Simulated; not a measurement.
# Na on Mo(110): change of the work function, part 2 of 3

How does one ordered layer of Na (hollow site) change the work function of Mo(110), and what dipole does each adsorbate carry?

Plane-wave DFT, PBE, built-in PAW.

So far, work function, upper face (eV): step 2 (the clean slab) 4.60.

**3. The covered slab**

System of this step: Na/Mo(110). The cell holds 17 atoms: 16 Mo and 1 Na. Cell: a = 5.456 Å, b = 5.456 Å, c = 27.551 Å, α = 90.0°, β = 90.0°, γ = 70.5°. Vacuum lies along c.

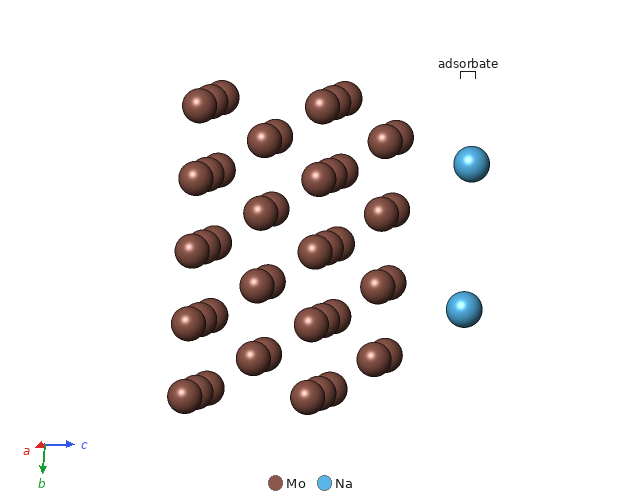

The cell of this step (molybdenum brown, sodium blue). 1×2×1 cells are drawn. Some periodic images of atoms are drawn too.

The clean slab as it ended is repeated in the plane and the adsorbate is set on one face; the cell's size fixes the coverage, and the k-mesh shrinks with it to keep the sampling density about even. Adsorbate and upper layers relax, since the dipole depends on the height.

Input file input.yaml:

```yaml
crystal:
  lattice:
    - [4.4547727214, -3.15, 0.0]
    - [4.4547727214, 3.15, 0.0]
    - [0.0, 0.0, 27.5505344866]
  atoms:
    - { symbol: Mo, position: [0.0, 0.0, 0.3266724282] }
    - { symbol: Mo, position: [0.25, 0.25, 0.4075197295] }
    - { symbol: Mo, position: [0.0, 0.0, 0.489174035] }
    - { symbol: Mo, position: [0.25, 0.25, 0.5670727678] }
    - { symbol: Mo, position: [0.0, 0.5, 0.3266724282] }
    - { symbol: Mo, position: [0.25, 0.75, 0.4075197295] }
    - { symbol: Mo, position: [0.0, 0.5, 0.489174035] }
    - { symbol: Mo, position: [0.25, 0.75, 0.5670727678] }
    - { symbol: Mo, position: [0.5, 0.0, 0.3266724282] }
    - { symbol: Mo, position: [0.75, 0.25, 0.4075197295] }
    - { symbol: Mo, position: [0.5, 0.0, 0.489174035] }
    - { symbol: Mo, position: [0.75, 0.25, 0.5670727678] }
    - { symbol: Mo, position: [0.5, 0.5, 0.3266724282] }
    - { symbol: Mo, position: [0.75, 0.75, 0.4075197295] }
    - { symbol: Mo, position: [0.5, 0.5, 0.489174035] }
    - { symbol: Mo, position: [0.75, 0.75, 0.5670727678] }
    - { symbol: Na, position: [0.42, 0.42, 0.6733275718] }
kpoints:
  mp_grid: { grid: [6, 6, 1] }
hamiltonian:
  xc: pbe
scf:
  occupations: { method: fermi_dirac, width: 0.1 }
  convergence: { dr2_threshold: 1.0e-08 }
efield:
  axis: 3
  dipole_correction: true
  ramp_position: 0.97
  ramp_width: 0.06
relax:
  f_tol: 0.02
  max_steps: 60
  constraints: [{ sites: [0, 1, 4, 5, 8, 9, 12, 13] }]
output:
  dos: { projected: true, e_range: [-8, 4] }
  write_potential: true
  write_density: true
  volumetric_format: npy
  elf: true
```

The run is started by

```bash
> dft run input.yaml --threads 4 --pin off --max-ram 6144MiB --backend cpu --events-out ev --progress --plain --runs-dir out
```

Numbers of over 12 decimals in the logs are rounded to 6 here.

The log of the run:

```text
[...]
Crystal: 17 atoms, lattice volume = 773.208 Å³
Basis set: ecut = 420 eV, 15141 PW (Γ), exchange–correlation on 80×80×384 points (8 copies of the dense FFT grid, shifted against one another)
Bands: 140, of which v1, the nominal top of the filled ones, is band 117 counted from 1 (116 counted from 0)
Symmetry: 2 space group operations
[...]
k-points: 13 of 36 (time reversal used)
[...]
SCF iter   1: F=—  HF=-80773.803185 eV  |F-HF|=—  |Δ(HF+E_count)|=         —  Δρ=4.07e-3  dr2=2.88e0  ethr=1.77e-3  p=0.601 e·Å  D=1.41e-1 V/Å  ΔV_dip=-3.88 eV  dr2_dipole=2.42e0  V_vac-E_F(+/−)=1.03/4.90 eV  ⟨swp⟩=8.6  Hψ=8770  notcnv=0
[...]
SCF iter  11: F=-80773.697394 eV  HF=-80773.697394 eV  |F-HF|=8.73e-10  |Δ(HF+E_count)|=   1.60e-8  Δρ=2.69e-7  dr2=1.05e-9  ethr=4.29e-12  p=0.428 e·Å  D=1.00e-1 V/Å  ΔV_dip=-2.76 eV  dr2_dipole=2.15e-11  V_vac-E_F(+/−)=1.88/4.64 eV  ⟨swp⟩=11.2  Hψ=12827  notcnv=0
SCF 1 converged in 11 iterations: F = -80773.697394 eV  dr2 = 1.05e-9
[...]
relax step   1: F+E_penalty+E_count = -80773.69739420 eV  Δ(F+E_penalty+E_count) = +0.000e0 eV  max|allowed force component| = 4.034e-1 eV/Å  Δτ_max = 0.0000 Å  (11 SCF iters, accepted)
[...]
SCF iter   9: F=-80773.725113 eV  HF=-80773.725113 eV  |F-HF|=2.39e-9  |Δ(HF+E_count)|=   1.92e-8  Δρ=4.53e-7  dr2=3.09e-9  ethr=4.29e-12  p=0.431 e·Å  D=1.01e-1 V/Å  ΔV_dip=-2.78 eV  dr2_dipole=7.97e-10  V_vac-E_F(+/−)=1.86/4.64 eV  ⟨swp⟩=12.2  Hψ=13318  notcnv=0
SCF 2 converged in 9 iterations: F = -80773.725113 eV  dr2 = 3.09e-9
relax step   2: F+E_penalty+E_count = -80773.72511266 eV  Δ(F+E_penalty+E_count) = -2.772e-2 eV  max|allowed force component| = 3.156e-1 eV/Å  Δτ_max = 0.0737 Å  (9 SCF iters, accepted)
SCF iter   1: F=—  HF=-80773.764329 eV  |F-HF|=—  |Δ(HF+E_count)|=         —  Δρ=1.67e-3  dr2=1.25e-1  ethr=7.39e-4  p=0.431 e·Å  D=1.01e-1 V/Å  ΔV_dip=-2.78 eV  dr2_dipole=3.23e-2  V_vac-E_F(+/−)=1.88/4.65 eV  ⟨swp⟩=4.2  Hψ=3284  notcnv=0
[...]
SCF iter   9: F=-80773.761651 eV  HF=-80773.761651 eV  |F-HF|=1.11e-9  |Δ(HF+E_count)|=   6.88e-9  Δρ=3.52e-7  dr2=2.29e-9  ethr=4.29e-12  p=0.419 e·Å  D=9.81e-2 V/Å  ΔV_dip=-2.70 eV  dr2_dipole=2.34e-10  V_vac-E_F(+/−)=1.94/4.64 eV  ⟨swp⟩=11.6  Hψ=13099  notcnv=0
SCF 3 converged in 9 iterations: F = -80773.761651 eV  dr2 = 2.29e-9
relax step   3: F+E_penalty+E_count = -80773.76165050 eV  Δ(F+E_penalty+E_count) = -3.654e-2 eV  max|allowed force component| = 1.036e-1 eV/Å  Δτ_max = 0.1570 Å  (9 SCF iters, accepted)
[...]
relax step   4: F+E_penalty+E_count = -80773.76794983 eV  Δ(F+E_penalty+E_count) = -6.299e-3 eV  max|allowed force component| = 5.032e-2 eV/Å  Δτ_max = 0.0928 Å  (8 SCF iters, accepted)
[...]
relax step   5: F+E_penalty+E_count = -80773.77661640 eV  Δ(F+E_penalty+E_count) = -8.667e-3 eV  max|allowed force component| = 3.598e-2 eV/Å  Δτ_max = 0.1916 Å  (9 SCF iters, accepted)
[...]
relax step   6: F+E_penalty+E_count = -80773.78190236 eV  Δ(F+E_penalty+E_count) = -5.286e-3 eV  max|allowed force component| = 2.459e-2 eV/Å  Δτ_max = 0.1971 Å  (9 SCF iters, accepted)
[...]
relax step   7: F+E_penalty+E_count = -80773.78345645 eV  Δ(F+E_penalty+E_count) = -1.554e-3 eV  max|allowed force component| = 2.602e-2 eV/Å  Δτ_max = 0.1805 Å  (9 SCF iters, accepted)
SCF iter   1: F=—  HF=-80773.782728 eV  |F-HF|=—  |Δ(HF+E_count)|=         —  Δρ=2.59e-4  dr2=4.16e-4  ethr=1.76e-7  p=0.417 e·Å  D=9.76e-2 V/Å  ΔV_dip=-2.69 eV  dr2_dipole=5.51e-6  V_vac-E_F(+/−)=1.96/4.64 eV  ⟨swp⟩=4.0  Hψ=4639  notcnv=0
[...]
SCF iter   7: F=-80773.783578 eV  HF=-80773.783578 eV  |F-HF|=2.18e-10  |Δ(HF+E_count)|=   1.04e-8  Δρ=2.90e-7  dr2=1.14e-9  ethr=4.29e-12  p=0.417 e·Å  D=9.76e-2 V/Å  ΔV_dip=-2.69 eV  dr2_dipole=6.12e-11  V_vac-E_F(+/−)=1.95/4.64 eV  ⟨swp⟩=9.3  Hψ=11458  notcnv=0
SCF 8 converged in 7 iterations: F = -80773.783578 eV  dr2 = 1.14e-9
relax step   8: F+E_penalty+E_count = -80773.78357756 eV  Δ(F+E_penalty+E_count) = -1.211e-4 eV  max|allowed force component| = 1.248e-2 eV/Å  Δτ_max = 0.0058 Å  (7 SCF iters, accepted)
NSCF: frozen V_eff on 13 k-points
[...]
WARN: The output density's exchange-correlation potential varies sharply where the density is thin. Do not read a vacuum level from v_tot or v_xc, or from such a field of the output density. On a cell that repeats whose density bears no net charge and no dipole along the vacuum's axis use v_es (v_loc + v_h of the components); under efield.dipole_correction with no amplitude use v_es + v_field, which holds any externa [...]
SCF converged after 7 iterations
Free energy (F): -80773.783578 eV
[...]
Internal energy: -80773.312538 eV  (E = F + TS)
E sigma→0 (E₀):  -80773.548058 eV
Entropy (-TS):   -0.471040 eV (-27.708 meV/atom)
Fermi energy:    4.880488 eV
Dipole field:    D = 0.097602 V/Å  (p = 0.417054 e·Å, saw-weighted, corrected)
Work function:   Φ+ = 1.9549 eV   Φ− = 4.6439 eV
[...]
--- Forces (eV/Å), atoms counted from 1 ---
  atom   1  Mo     0.00057251    -0.00000000     0.50597194
  atom   2  Mo     0.00102226     0.00000000    -0.50396028
  atom   3  Mo     0.00505557     0.00000000    -0.01023784
  atom   4  Mo     0.00202949    -0.00000000     0.00035049
  atom   5  Mo     0.00020371    -0.00015886     0.50672190
  atom   6  Mo    -0.00159517     0.00134070    -0.51086705
  atom   7  Mo     0.00734221    -0.00423950     0.00056339
  atom   8  Mo    -0.01091843     0.01248205    -0.00213439
  atom   9  Mo     0.00020371     0.00015886     0.50672190
  atom  10  Mo    -0.00159517    -0.00134070    -0.51086705
  atom  11  Mo     0.00734221     0.00423950     0.00056339
  atom  12  Mo    -0.01091843    -0.01248205    -0.00213439
  atom  13  Mo     0.00047855    -0.00000000     0.51517363
  atom  14  Mo    -0.00440183     0.00000000    -0.50351618
  atom  15  Mo     0.01169080    -0.00000000     0.01015623
  atom  16  Mo    -0.00565425     0.00000000    -0.00282866
  atom  17  Na    -0.00084946    -0.00000000     0.00031216
  max |Σ_I F_I| component: 1.08e-5 eV/Å
--- Band table (eV; the first three rows and the last of 13) ---
  k-point 0: bands = [... 113 lower, 5.5057, 5.6497, 5.7564, 5.8164, 5.8213, 5.8635, 5.8748, 6.0436, ... 19 higher]
  k-point 1: bands = [... 113 lower, 5.2562, 5.3696, 5.4443, 5.4892, 5.5415, 5.8405, 5.8692, 5.9310, ... 19 higher]
  k-point 2: bands = [... 113 lower, 4.4274, 4.5025, 4.6864, 4.9335, 5.2120, 5.4203, 5.4569, 5.6175, ... 19 higher]
  k-point 12: bands = [... 113 lower, 4.1067, 4.1478, 4.1692, 4.1814, 4.1824, 4.3394, 4.3777, 4.7552, ... 19 higher]
--- Relaxed structure (8 steps of the walk, 8 accepted, 0 SCFs on fresh bases) ---
  F+E_penalty+E_count = -80773.78357756 eV   max|allowed force component| = 1.248e-2 eV/Å
  atoms:
    - { symbol: Mo, position: [0.0, 0.0, 0.326672] }
    - { symbol: Mo, position: [0.25, 0.25, 0.4075197295] }
    - { symbol: Mo, position: [-1.3638125754894618e-5, -1.363812575489405e-5, 0.488587] }
    - { symbol: Mo, position: [0.250486, 0.250486, 0.568571] }
    - { symbol: Mo, position: [2.7755575615628914e-17, 0.5, 0.326672] }
    - { symbol: Mo, position: [0.250000, 0.75, 0.4075197295] }
    - { symbol: Mo, position: [-7.855036411097416e-5, 0.500010, 0.488954] }
    - { symbol: Mo, position: [0.248709, 0.751762, 0.566936] }
    - { symbol: Mo, position: [0.5, 2.7755575615628914e-17, 0.326672] }
    - { symbol: Mo, position: [0.75, 0.250000, 0.4075197295] }
    - { symbol: Mo, position: [0.500010, -7.855036411097416e-5, 0.488954] }
    - { symbol: Mo, position: [0.751762, 0.248709, 0.566936] }
    - { symbol: Mo, position: [0.5, 0.5, 0.326672] }
    - { symbol: Mo, position: [0.75, 0.75, 0.4075197295] }
    - { symbol: Mo, position: [0.499911, 0.499911, 0.488928] }
    - { symbol: Mo, position: [0.749804, 0.749804, 0.568566] }
    - { symbol: Na, position: [0.500821, 0.500821, 0.664782] }
```

Elapsed: 5.3 min, on 4 threads of Arm Neoverse V2, shared host; peak memory 2.9 GiB.

Step by step:

```
step  energy less that of the first step (eV)  largest force component (eV/Å)
   1                                   0.0000                          0.4034
   2                                  -0.0277                          0.3156
   3                                  -0.0643                          0.1036
   4                                  -0.0706                          0.0503
   5                                  -0.0792                          0.0360
   6                                  -0.0845                          0.0246
   7                                  -0.0861                          0.0260
   8                                  -0.0862                          0.0125
```

Forces are held to the 2 operations that the run works with; a distortion that breaks them can't arise in this run.

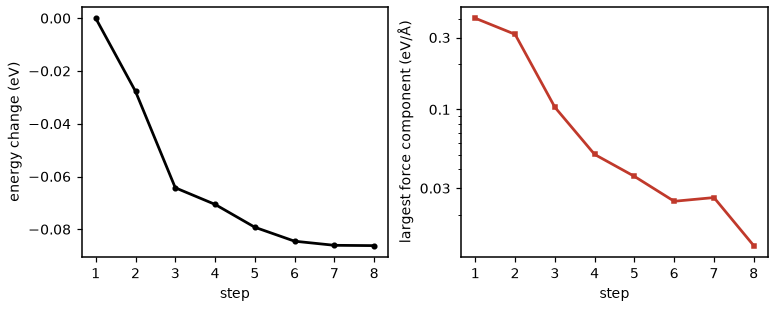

Energy and largest force along the relaxation.

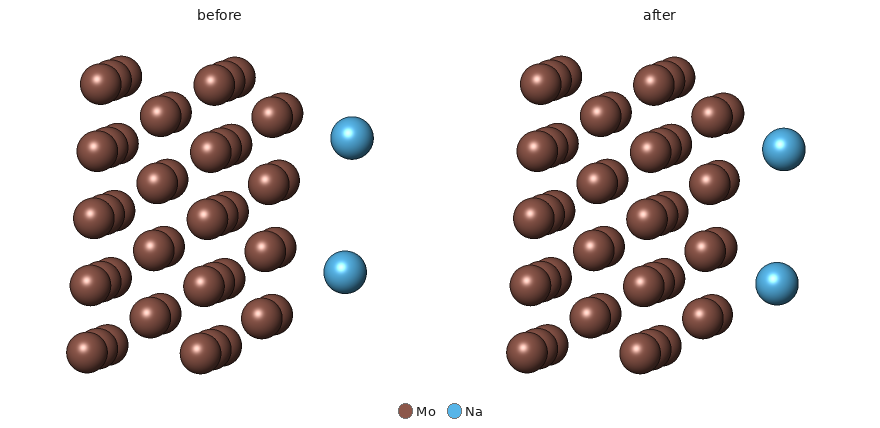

The structure before and after the relaxation, drawn at the same scale.

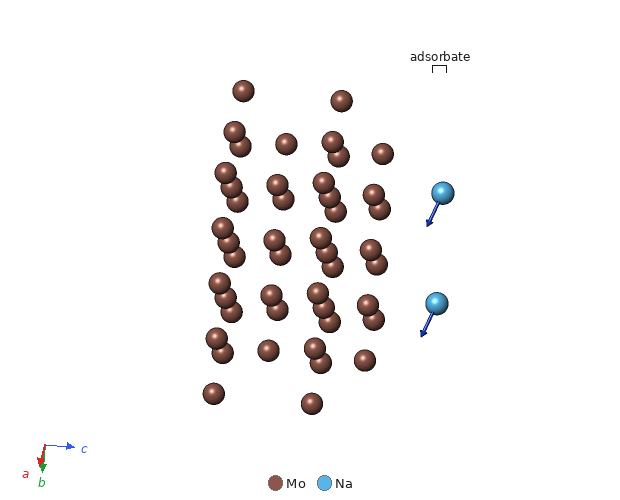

Displacements in the relaxation, exaggerated; the longest in the cell stands for 0.76 Å. 1×2×1 cells are drawn. Some periodic images of atoms are drawn too.

The atoms that moved most (Å):

| atom | dx | dy | dz | length |
| --- | --- | --- | --- | --- |
| Na17 | 0.720 | 0.000 | -0.235 | 0.758 |
| Mo4 | 0.004 | 0.000 | 0.041 | 0.042 |
| Mo16 | -0.002 | 0.000 | 0.041 | 0.041 |
| Mo3 | 0.000 | 0.000 | -0.016 | 0.016 |
| Mo8 | 0.002 | 0.010 | -0.004 | 0.011 |
| Mo12 | 0.002 | -0.010 | -0.004 | 0.011 |
| Mo15 | -0.001 | 0.000 | -0.007 | 0.007 |
| Mo7 | 0.000 | 0.000 | -0.006 | 0.006 |

Final coordinates:

```xyz
17
Lattice="4.4548 -3.1500 0.0000 4.4548 3.1500 0.0000 0.0000 0.0000 27.5505" Properties=species:S:1:pos:R:3
Mo    0.0000    0.0000    9.0000
Mo    2.2274    0.0000   11.2274
Mo   -0.0001    0.0000   13.4608
Mo    2.2317    0.0000   15.6644
Mo    2.2274    1.5750    9.0000
Mo    4.4548    1.5750   11.2274
Mo    2.2271    1.5753   13.4709
Mo    4.4569    1.5846   15.6194
Mo    2.2274   -1.5750    9.0000
Mo    4.4548   -1.5750   11.2274
Mo    2.2271   -1.5753   13.4709
Mo    4.4569   -1.5846   15.6194
Mo    4.4548    0.0000    9.0000
Mo    6.6822    0.0000   11.2274
Mo    4.4540    0.0000   13.4702
Mo    6.6804    0.0000   15.6643
Na    4.4621    0.0000   18.3151
```

Numbers from this step:

- energy at zero smearing: -80773.5481 eV
- work function, upper face: 1.955 eV
- work function, lower face: 4.644 eV
- dipole along the normal: 0.4171 e·Å
- step between the vacuum levels: -2.689 eV

Running mean over 2.227 Å of the planar mean; the ramp of the sawtooth is left out. Electron's electrostatic potential energy less the Fermi level against z:

```
z (Å)  electron's electrostatic potential energy less the Fermi level (eV)
    4                                                                 4.64
    6                                                                 4.50
    8                                                                -6.00
   10                                                                -12.7
   12                                                                -12.8
   14                                                                -13.2
   16                                                                -11.6
   18                                                                 1.09
   20                                                                 1.70
   22                                                                 1.94
   24                                                                 1.95
```

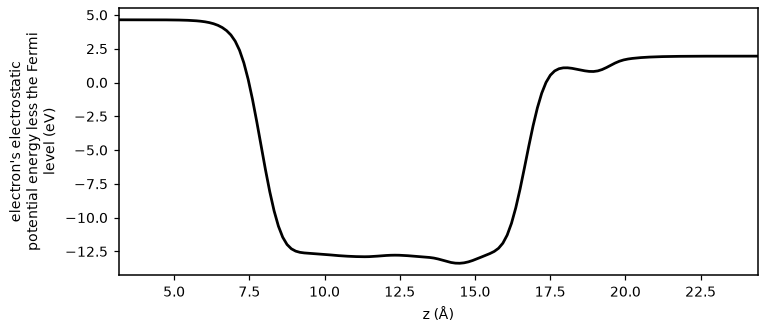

Electron's electrostatic potential energy less the Fermi level, plotted against z.

(Continued in part 3 of 3.)

[Logs are printed without paths, hosts, clocks, repeated set-up lines and the standing remarks that a program may print on its own settings, such as how far it seeks lower states.]

[Hosts, paths, dates, database ids (printed as entryN), source tags and the programs' standing remarks are cut or masked in the printed files.]

[Maps of the electrostatic potential energy from the program leave out the sawtooth potential of an applied field or a dipole correction, so their vacuum need not be flat; planar profiles and work functions include it.]
